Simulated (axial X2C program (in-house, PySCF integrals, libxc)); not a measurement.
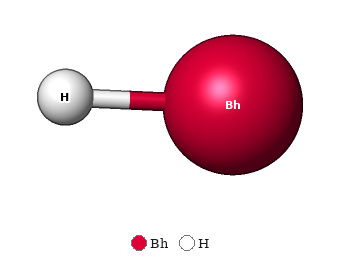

**Figure 1.** The molecule at the reference distance of 1.787 Å.

# BhH⁻: relativistic diatomic calculation

System: BhH⁻, single determinant with M_S = 5/2 and |Λ| = 0.
Method: BP86, spin-free X2C-1e, Bh dyall-av3z, H dyall-av3z (cores contracted) (axial X2C program (in-house, PySCF integrals, libxc)).

## Input
```
{"zs": [107, 1], "q": -1, "bas": ["dyall-av3z", "dyall-av3z"], "levels": ["PBE0", "HF", "r2SCAN", "BP86"], "cc": false, "r0": 1.73, "npts": 10, "nst": 2, "ntry": 6}
```

The line is the task of a batch: nuclear charges, charge, bases, the levels to run, a first guess of the distance and further settings. This report covers BP86 without spin-orbit coupling. The log is that of the reference distance 1.787 Å.

Hardware: 1 thread of Arm Neoverse N1, 90 GiB of memory available, shared host.

The run was one of a batch that the task file lists, launched with:
```bash
python <driver script> task.json out
```

## Log
```
spin-free X2C-1e  BP86
basis functions 238  fitting functions 1120  grid points 5067
iter        total energy     max residual
   1     -41570.923164898     5.19e-01
   2     -41570.905831604     2.25e-02
   3     -41570.845588119     5.40e-02
   4     -41570.912461947     2.08e-02
   5     -41570.926613976     6.00e-03
   6     -41570.924700250     9.78e-03
   7     -41570.930438687     1.90e-03
   8     -41570.930155468     2.86e-03
   9     -41570.930235166     2.36e-03
  10     -41570.930408661     1.66e-03
  11     -41570.930566822     3.31e-04
  12     -41570.930572723     5.25e-05
  13     -41570.930572888     9.89e-07
  14     -41570.930572887     3.81e-06
converged
one-electron -56139.92764323  Coulomb 15196.33269411  exact exchange 0.00000000  xc functional -659.02110869  nuclear repulsion 31.68548493
```

## The points of the curve

| R (Å) | E (hartree) | dipole (D; origin at the first atom, positive when the second is positive) | highest filled (eV) | lowest empty (eV) |
| --- | --- | --- | --- | --- |
| 1.680 | −41570.928469 | 1.00 | 0.86 | 1.06 |
| 1.733 | −41570.930179 | 0.84 | 0.89 | 1.09 |
| 1.787 | −41570.930573 | 0.64 | 0.91 | 1.12 |
| 1.849 | −41570.929784 | 0.38 | 0.94 | 1.16 |
| 1.912 | −41570.928025 | 0.07 | 0.97 | 1.20 |

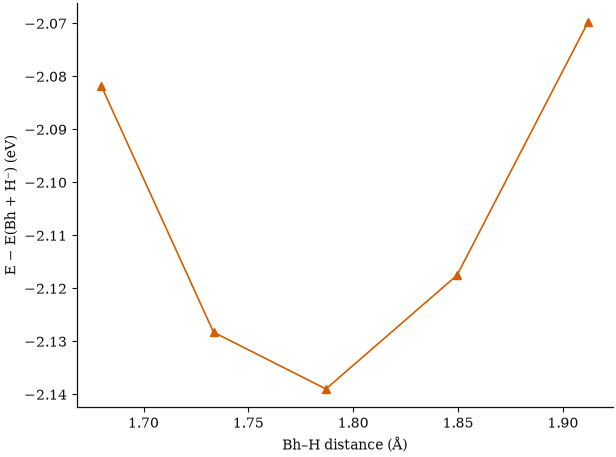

**Figure 2.** Energy at 5 bond lengths, for one set of occupations held fixed; the line joins the points. A polynomial of degree 3 through 5 points gives rₑ = 1.779 Å, ωₑ = 1631 cm⁻¹ and Bₑ = 5.306 cm⁻¹. The minimum lies 2.14 eV below Bh + H⁻, each computed as one determinant at the same level.

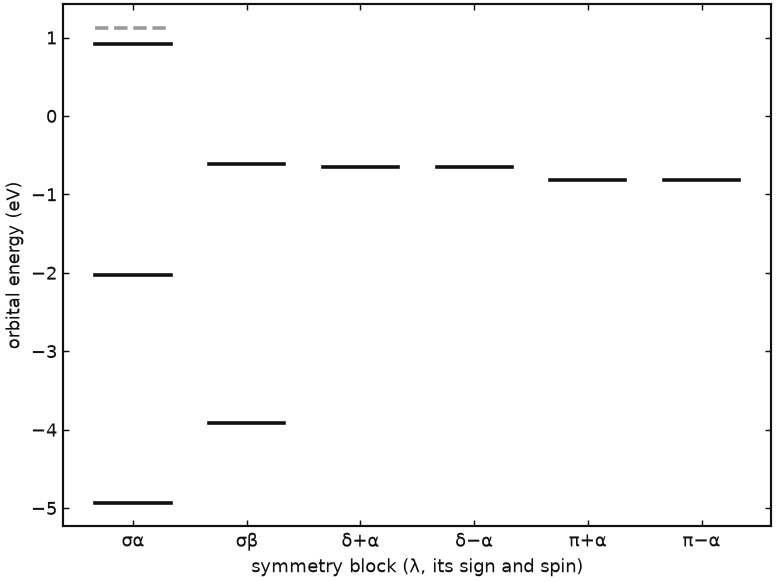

**Figure 3.** Orbital energies near the frontier at 1.79 Å, filled (solid) and empty (dashed); a label such as π−α means λ = −1 and α spin. The highest filled orbital (σα; 70 % Bh p, 18 % Bh d) lies at 0.91 eV, the lowest empty one (σα; 84 % Bh p, 6 % Bh d) at 1.12 eV. A filled level above zero is held only by the finite basis .

## Results in brief

```tsv
quantity	value
outcome	converged; a filled level lies above zero
bond length rₑ	1.779 Å
ωₑ	1631 cm⁻¹
energy at the minimum	−41570.93058 hartree
depth below the fragments	2.14 eV
largest ⟨S²⟩ along the curve	8.77
wall time	5 s
```

## Remarks

The highest filled level (BP86, up to 0.97 eV) lies above zero. That is common for anions, where the functional's self-interaction leaves the outer electrons unbound; only the finite basis holds them, so such levels depend on it. Caveats: 5 of the 10 points asked for were kept.
